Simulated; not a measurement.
# 4 H2O + 1 CH3OH in a periodic box: molecular dynamics, part 2 of 3

The plan is to see how the packed molecules move, order and perhaps react. The start is relaxed first. Runs: 300 steps of 0.5 fs under a Langevin thermostat at 350 K; 200 steps of 0.5 fs under a Langevin thermostat at 350 K. The molecules were packed at random to 0.711 g/cm³.

DFT PBE+D3(BJ), plane waves, PAW, scalar-relativistic, no spin polarisation. Earlier steps stand in the parts before.

## Step 6: Frames and traces

The trajectory, every 22 steps (energies from step 0); msd is the mean square displacement from the start, the centre of mass held:

```csv
time (fs),T (K),potential energy change (meV/atom),msd H (Å²),msd C (Å²),msd O (Å²)
0.0,331,0.0,0.000,0.000,0.000
11.0,270,18.4,0.024,0.002,0.005
22.0,181,36.2,0.055,0.005,0.020
33.0,322,30.7,0.088,0.008,0.031
44.0,347,30.8,0.099,0.021,0.040
55.0,414,26.8,0.110,0.035,0.059
66.0,376,41.2,0.151,0.056,0.097
77.0,353,39.4,0.224,0.087,0.136
88.0,337,35.0,0.285,0.120,0.163
99.0,351,31.6,0.334,0.156,0.178
110.0,356,41.9,0.387,0.204,0.194
121.0,384,38.6,0.470,0.278,0.211
132.0,318,39.8,0.501,0.386,0.228
143.0,327,36.8,0.545,0.420,0.236
150.0,353,33.9,0.555,0.408,0.231
```

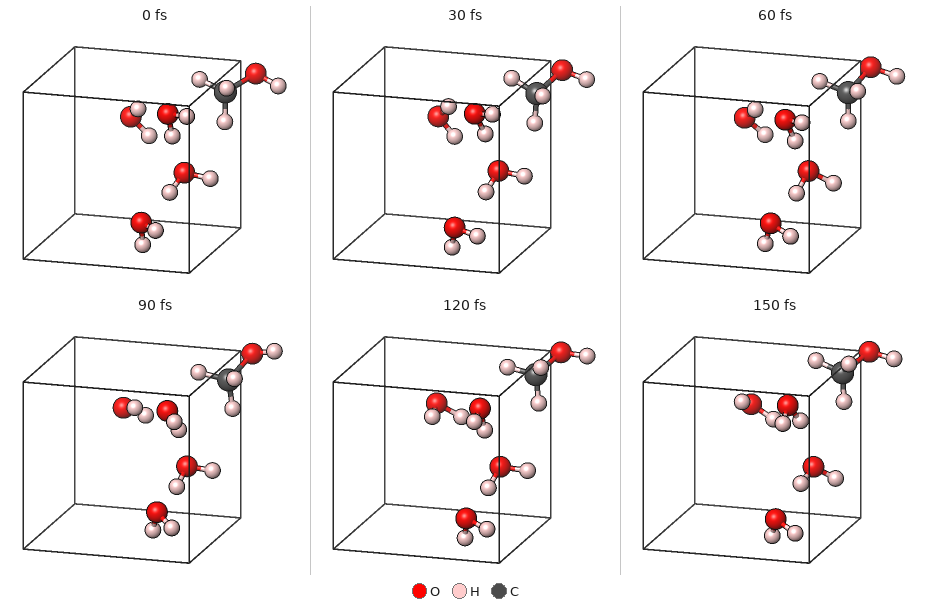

Six frames of the run, seen slightly off an axis. Each atom of the cell is drawn once. Atoms are followed across the cell's faces. Sticks are the contacts of the first frame, kept unless stretched by 40 %.

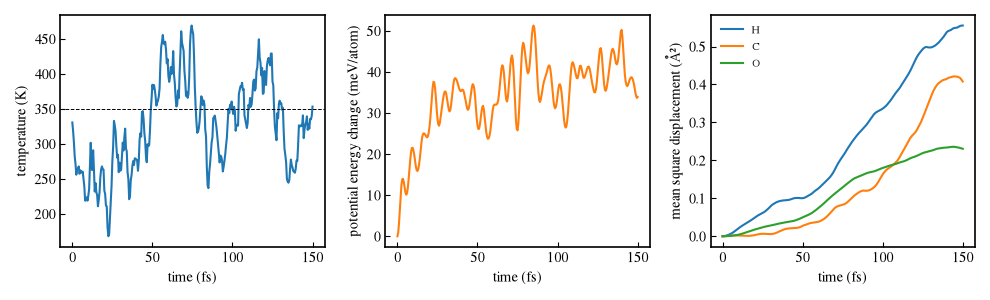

Traces against time; each panel has its own scale. The dashed line is the set temperature.

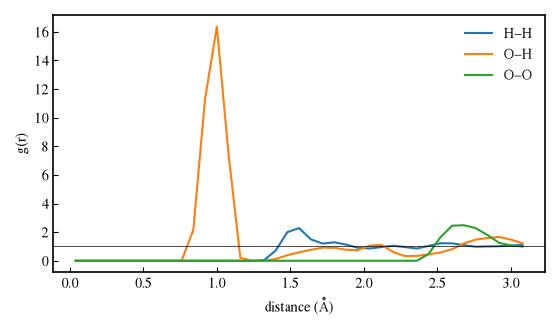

Pair distribution functions over the second half of the run, in bins of 0.08 Å, lightly smoothed, out to 3.1 Å.

First peaks of g(r) (not always the tallest), and, where a minimum follows, the mean number of second-named atoms round a first-named one up to the next minimum:

```csv
pair,peak (Å),height,minimum (Å),neighbours
H–H,1.56,2.3,-,-
O–H,1.00,16.4,1.24,1.8
O–O,2.68,2.5,-,-
```

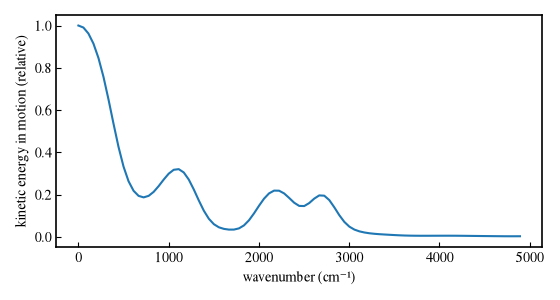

Power spectrum of the mass-weighted velocities; a run of 150 fs resolves no finer than about 440 cm⁻¹.

## Step 7: Positions and forces

Positions (Å) and forces (eV/Å):

```xyz
18
Lattice="6.241 0.000 0.000 0.000 6.241 0.000 0.000 0.000 6.241" Properties=species:S:1:pos:R:3:forces:R:3 pbc="T T T" time_fs=25.0 T=275 dE=0.5160
O     2.628    4.991    2.654    0.616   -1.086   -0.187
H     3.360    4.646    2.045   -0.492    0.469    0.382
H     2.579    5.946    2.571    0.126    0.461   -0.257
O     4.899    4.046    1.071    0.351    0.193    1.379
H     5.195    4.980    0.958   -0.093   -0.663   -0.101
H     4.492    3.801    0.210   -0.001    0.344   -0.042
O     1.291    2.362    4.115   -0.708   -0.590   -0.680
H     1.063    2.917    3.340    0.321    0.073    0.564
H     1.859    2.866    4.698    0.351    0.606    0.041
O     3.959    4.551    5.138    0.289   -0.215    0.628
H     3.529    4.686    4.303   -0.690    0.257   -1.569
H     4.598    5.290    5.264   -0.358    0.156   -0.259
C     0.663    5.860    5.093    0.953   -2.525    0.042
O    -0.435    6.486    5.706   -0.146    1.766   -0.506
H     0.678    4.836    5.546    0.045    0.489   -0.238
H    -0.407    7.440    5.407   -0.134   -0.832    0.329
H     0.635    5.671    3.998   -0.545    0.524    0.210
H     1.640    6.281    5.311    0.117    0.573    0.262
18
Lattice="6.241 0.000 0.000 0.000 6.241 0.000 0.000 0.000 6.241" Properties=species:S:1:pos:R:3:forces:R:3 pbc="T T T" time_fs=50.0 T=384 dE=0.4857
O     2.575    5.039    2.676    0.941   -0.260   -1.518
H     3.330    4.690    2.024   -1.300    0.934    1.045
H     2.262    5.932    2.388    0.550   -0.831    0.070
O     4.862    4.160    1.168   -0.167    0.308    0.727
H     5.160    5.077    0.978    0.045   -0.391   -0.163
H     4.473    3.854    0.329   -0.022    0.175   -0.386
O     1.366    2.267    4.097   -0.763   -0.728   -0.630
H     1.071    2.787    3.327    0.366    0.290    0.460
H     1.952    2.792    4.641    0.416    0.738   -0.027
O     3.892    4.526    4.896    0.501   -0.394    1.204
H     3.396    4.750    4.100   -0.544    0.326   -0.913
H     4.303    5.363    5.194    0.119   -0.113   -0.216
C     0.795    5.895    5.167   -0.192   -0.955   -0.414
O    -0.423    6.439    5.776    0.725    0.703   -0.467
H     0.959    4.811    5.426   -0.478    1.045    0.548
H    -0.530    7.353    5.379    0.326   -1.009    0.532
H     0.653    5.843    4.082   -0.022    0.279   -0.156
H     1.712    6.485    5.354   -0.499   -0.117    0.303
18
Lattice="6.241 0.000 0.000 0.000 6.241 0.000 0.000 0.000 6.241" Properties=species:S:1:pos:R:3:forces:R:3 pbc="T T T" time_fs=75.0 T=462 dE=0.4638
O     2.614    4.958    2.532   -0.234    0.005   -0.321
H     3.520    4.782    2.077   -0.729    0.333   -0.223
H     2.217    5.775    2.176    0.372   -0.267    0.178
O     4.747    4.412    1.266    0.317   -0.678    0.793
H     5.251    5.173    0.961    0.447    0.817   -0.390
H     4.406    4.029    0.453   -0.440   -0.166   -0.772
O     1.420    2.205    4.052   -0.678   -0.132   -0.323
H     0.790    2.786    3.583    0.527    0.077    0.201
H     2.088    2.765    4.465    0.196    0.492   -0.092
O     3.702    4.504    4.776   -0.344   -0.467   -0.116
H     3.153    4.664    3.920    0.589    0.234    0.779
H     4.398    5.176    4.754   -0.003    0.197    0.023
C     0.879    5.986    5.255    0.673    0.358    0.544
O    -0.285    6.434    5.939   -0.661    0.544    0.558
H     0.998    4.939    5.552    0.389    0.092    0.138
H    -0.331    7.413    5.912    0.143   -0.398   -0.160
H     0.719    6.038    4.196   -0.078   -0.047   -0.949
H     1.753    6.664    5.461   -0.485   -0.993    0.131
18
Lattice="6.241 0.000 0.000 0.000 6.241 0.000 0.000 0.000 6.241" Properties=species:S:1:pos:R:3:forces:R:3 pbc="T T T" time_fs=100.0 T=349 dE=0.6159
O     2.530    4.957    2.394   -1.373    0.130    0.783
H     3.382    4.758    1.966    1.002    0.169   -0.572
H     2.426    5.919    2.393   -0.003    0.093   -0.125
O     4.777    4.479    1.223    0.280    0.010    0.127
H     5.215    5.311    0.909   -0.036   -0.167   -0.149
H     4.216    4.213    0.477    0.078   -0.040   -0.588
O     1.457    2.215    4.117    1.258   -0.004    0.306
H     0.871    2.879    3.762   -0.442    0.664   -0.418
H     2.321    2.696    4.215   -0.724   -0.274   -0.003
O     3.548    4.535    4.768    0.535    0.035   -0.542
H     3.189    4.712    3.845   -0.822   -0.242    0.330
H     4.427    4.904    4.574    0.357   -0.031    0.615
C     0.970    6.001    5.388   -2.453    0.235   -1.308
O    -0.237    6.509    6.018    0.333    0.487    0.351
H     0.958    4.999    5.705    0.321   -1.775   -0.244
H    -0.021    7.433    6.208   -0.382    0.343    0.038
H     0.872    6.236    4.299    0.306   -0.724    0.555
H     1.834    6.449    5.745    1.764    1.088    0.845
18
Lattice="6.241 0.000 0.000 0.000 6.241 0.000 0.000 0.000 6.241" Properties=species:S:1:pos:R:3:forces:R:3 pbc="T T T" time_fs=125.0 T=389 dE=0.7144
O     2.440    5.045    2.387    1.224   -2.413   -0.260
H     3.197    4.745    1.732   -0.827    1.118    1.058
H     2.192    5.944    2.258   -0.097    1.329   -0.551
O     4.796    4.473    1.010    0.181   -0.226    2.043
H     5.242    5.327    0.826   -0.037    0.128   -0.291
H     4.379    4.218    0.202   -0.672   -0.214   -1.456
O     1.491    2.384    4.284   -0.314   -1.431    0.678
H     1.230    3.158    3.821   -0.577    1.465   -0.895
H     2.436    2.369    4.133    0.752    0.015    0.153
O     3.515    4.586    4.846    1.584    0.017   -2.138
H     3.076    4.768    3.938   -0.016   -0.130    0.863
H     4.465    4.630    4.499   -1.273    0.040    0.801
C     1.091    5.909    5.580    0.746   -0.032    1.393
O    -0.174    6.467    6.099    1.229   -0.890   -0.320
H     1.186    4.815    5.848   -0.580    0.973   -0.290
H    -0.059    7.414    5.999   -0.089    0.718   -0.045
H     1.142    6.080    4.496    0.044   -0.059    0.146
H     2.003    6.392    6.106   -1.277   -0.409   -0.891
18
Lattice="6.241 0.000 0.000 0.000 6.241 0.000 0.000 0.000 6.241" Properties=species:S:1:pos:R:3:forces:R:3 pbc="T T T" time_fs=150.0 T=353 dE=0.6100
O     2.347    5.108    2.369    0.624   -0.883    0.878
H     3.243    4.913    1.970   -0.343    0.244   -0.328
H     1.918    5.809    1.877   -0.003    0.384   -0.251
O     4.779    4.439    1.018    1.081    1.480    0.859
H     5.206    5.306    0.675   -0.531   -1.164    0.625
H     4.294    4.163    0.241   -0.663   -0.287   -0.610
O     1.435    2.484    4.240   -0.820   -0.563    0.120
H     1.388    3.307    3.738    0.196    0.246   -0.271
H     2.334    2.418    4.568    0.535    0.276    0.050
O     3.605    4.530    4.954    0.618   -0.287   -0.534
H     3.015    4.828    4.247   -0.450    0.192   -0.524
H     4.477    4.618    4.522   -0.113    0.004    0.143
C     1.192    5.847    5.633   -1.045    1.239    1.985
O    -0.047    6.467    6.133    0.501    0.025   -0.418
H     1.216    4.853    6.011   -0.384   -1.208    0.021
H     0.055    7.429    5.976   -0.157   -0.294   -0.026
H     1.230    5.910    4.571    0.331    0.235   -0.928
H     1.985    6.326    6.214    0.623    0.363   -0.792
```

On run 1: Against a set 350 K the second half averages 338 K with a spread of 49 K (in equilibrium 18 atoms would scatter by about 67 K, over a far longer run). Over the second half H atoms stand 0.6 Å (root mean square) from where they began, and the farthest move is 1.2 Å.

## Step 8: Run 2

200 steps of 0.5 fs under a Langevin thermostat at 350 K, starting from the last frame of an earlier run, with new velocities. H is given a mass of 2.014 u.

input.yaml

```yaml
accuracy: low
crystal:
  lattice:
    - [6.241107, 0.0, 0.0]
    - [0.0, 6.241107, 0.0]
    - [0.0, 0.0, 6.241107]
  atoms:
    - { symbol: O, position: [0.37600264, 0.81851523, 0.37954775] }
    - { symbol: H, position: [0.5196255, 0.78722942, 0.3156459] }
    - { symbol: H, position: [0.30734868, 0.93076677, 0.30074152] }
    - { symbol: O, position: [0.76570244, 0.71132966, 0.16305465] }
    - { symbol: H, position: [0.83419218, 0.85011248, 0.10818065] }
    - { symbol: H, position: [0.68808841, 0.66707318, 0.03867603] }
    - { symbol: O, position: [0.22994247, 0.39805474, 0.67939378] }
    - { symbol: H, position: [0.22238535, 0.52985699, 0.59898904] }
    - { symbol: H, position: [0.37404452, 0.38740837, 0.73188504] }
    - { symbol: O, position: [0.57755739, 0.725805, 0.79369972] }
    - { symbol: H, position: [0.48313206, 0.77362003, 0.68048825] }
    - { symbol: H, position: [0.71730847, 0.73992727, 0.72448677] }
    - { symbol: C, position: [0.19105947, 0.93685214, 0.90251022] }
    - { symbol: O, position: [-0.00752233, 1.03619199, 0.9826451] }
    - { symbol: H, position: [0.19490529, 0.77756827, 0.96321279] }
    - { symbol: H, position: [0.00878046, 1.190311, 0.95756658] }
    - { symbol: H, position: [0.19710711, 0.9469524, 0.73231602] }
    - { symbol: H, position: [0.31800735, 1.01355483, 0.99572823] }
basis:
  ecutwfc: 420.0
kpoints:
  mp_grid: { grid: [1, 1, 1] }
hamiltonian:
  xc: pbe
  dispersion: d3bj
scf:
  occupations: { method: fermi_dirac, width: 0.05 }
  lower_state_search: "off"
  convergence: { dr2_threshold: 0.01 }
  max_iter: 96
md:
  timestep: 0.5
  n_steps: 200
  ensemble: nvt_langevin
  temperature: 350.0
  initial_velocities: maxwell_boltzmann
  seed: 791883
  friction: 0.05
  masses: [{ species: H, mass: 2.014 }]
```

Run with:

```console
$ dft run input.yaml --threads 1 --pin off --max-ram 3072MiB --backend cpu --events-out ev --progress --plain --runs-dir out
```

Log, shortened:

```text
Warning: md: disabling space-group detection — thermal motion breaks the input geometry's symmetry, so no spatial operation reduces the k-mesh or symmetrises the density; time reversal is kept, so that k and −k are solved as one point where they differ and the mesh holds both, and exact [...]
Warning: scf.convergence.dr2_threshold = 1e-2 eV is looser than this run's default, which is 1e-7 eV or tighter. The error in the forces grows as the threshold's square root, so leave the key out unless less accurate forces are enough
Warning: RAYON_NUM_THREADS=1 ignored (pool sized by the plan → 1); use --threads N
[...]
Pseudopotentials: kind: paw
[...]
SCF converged after 2 iterations
Free energy (F): -3279.871293 eV
[...]
E sigma→0 (E₀):  -3279.871293 eV
Fermi energy:    -1.220256 eV
[...]
--- Forces (eV/Å), atoms counted from 1 ---
  atom   1  O      1.00106295    -1.62043984    -0.17387888
  atom   2  H     -1.33157931     0.70710040     0.74475554
  atom   3  H      0.04338912     1.17252837     0.02131178
  atom   4  O      1.73458522     0.71451534     1.43683418
  atom   5  H     -0.82367710    -0.78948933    -0.03276021
  atom   6  H     -0.92771058     0.06397647    -1.79845404
  atom   7  O      0.76862772     0.04834343     0.10340733
  atom   8  H     -0.11342621     0.28543506    -0.30551337
[...]
--- MD trajectory: 200 steps, t = 0.0 → 100.0 fs ---
  final state: T = 324.8 K   F+E_penalty+E_count = -3279.87129258 eV   E_kin = 0.755787 eV
```

It took 2.1 min on 1 thread of Arm Neoverse V1, shared host; peak memory 0.33 GiB.

## Step 9: Frames and traces

The trajectory, every 15 steps (energies from step 0); msd is the mean square displacement from the start, the centre of mass held:

```csv
time (fs),T (K),potential energy change (meV/atom),msd H (Å²),msd O (Å²),msd C (Å²)
0.0,331,0.0,0.000,0.000,0.000
7.5,339,-3.1,0.009,0.002,0.002
15.0,344,8.4,0.027,0.009,0.013
22.5,417,-0.5,0.047,0.023,0.018
30.0,282,1.0,0.072,0.043,0.019
37.5,337,7.5,0.119,0.060,0.009
45.0,376,11.1,0.172,0.080,0.008
52.5,389,18.0,0.229,0.091,0.018
60.0,331,17.7,0.277,0.092,0.017
67.5,482,25.3,0.297,0.096,0.026
75.0,340,15.7,0.310,0.092,0.035
82.5,293,22.2,0.322,0.090,0.053
90.0,378,22.3,0.310,0.100,0.058
97.5,351,18.5,0.320,0.100,0.085
100.0,325,13.0,0.312,0.100,0.101
```

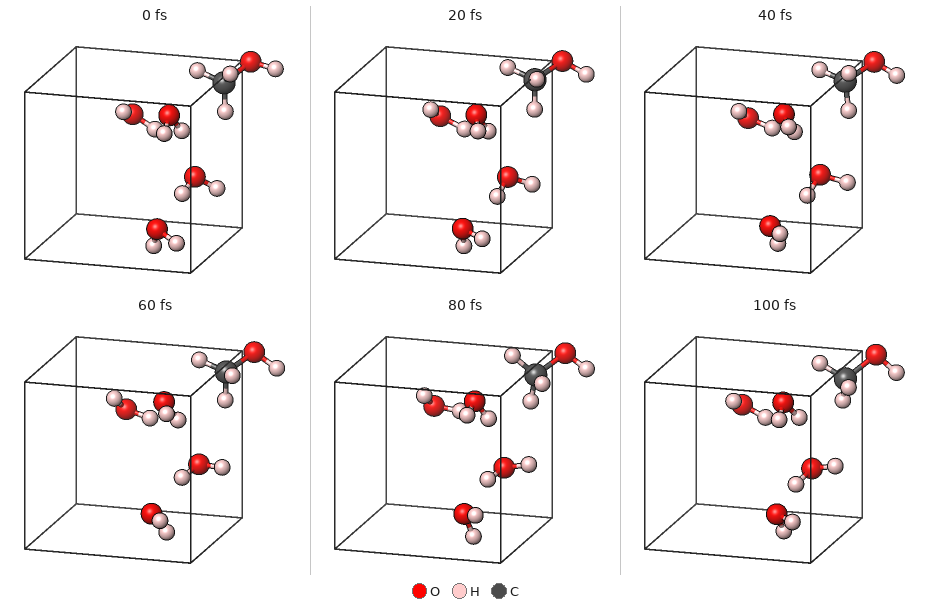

Six frames of the run, seen slightly off an axis. Each atom of the cell is drawn once. Atoms are followed across the cell's faces. Sticks are the contacts of the first frame, kept unless stretched by 40 %.

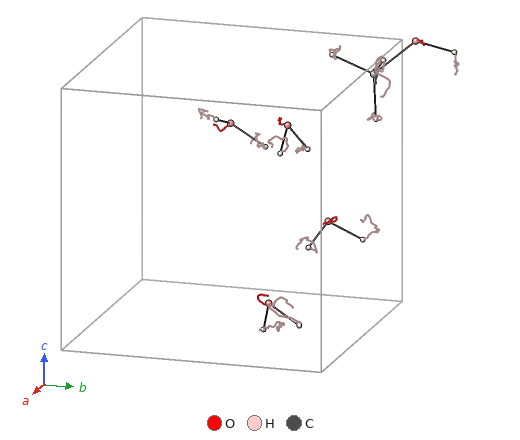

The track of every atom over the whole run, drawn from its starting place (pale balls).

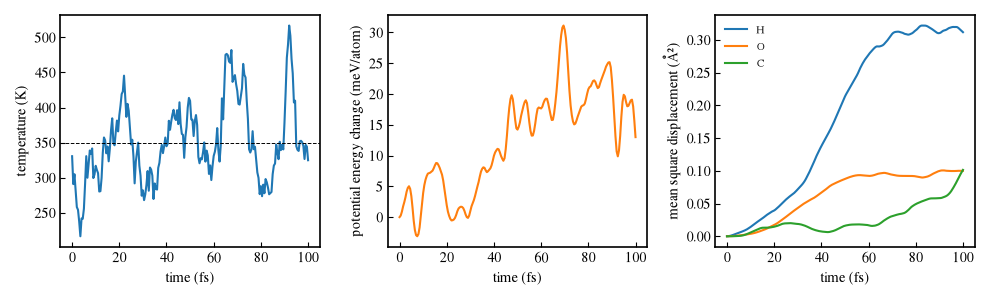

Traces against time; each panel has its own scale. The dashed line is the set temperature.

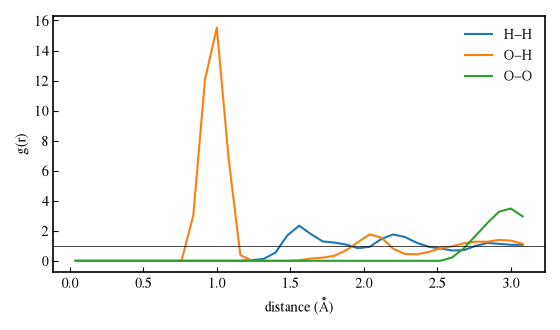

Pair distribution functions over the second half of the run, in bins of 0.08 Å, lightly smoothed, out to 3.1 Å.

First peaks of g(r) (not always the tallest), and, where a minimum follows, the mean number of second-named atoms round a first-named one up to the next minimum:

```csv
pair,peak (Å),height,minimum (Å),neighbours
H–H,1.56,2.3,2.60,3.6
O–H,1.00,15.5,1.24,1.8
```

(Continued in part 3 of 3.)
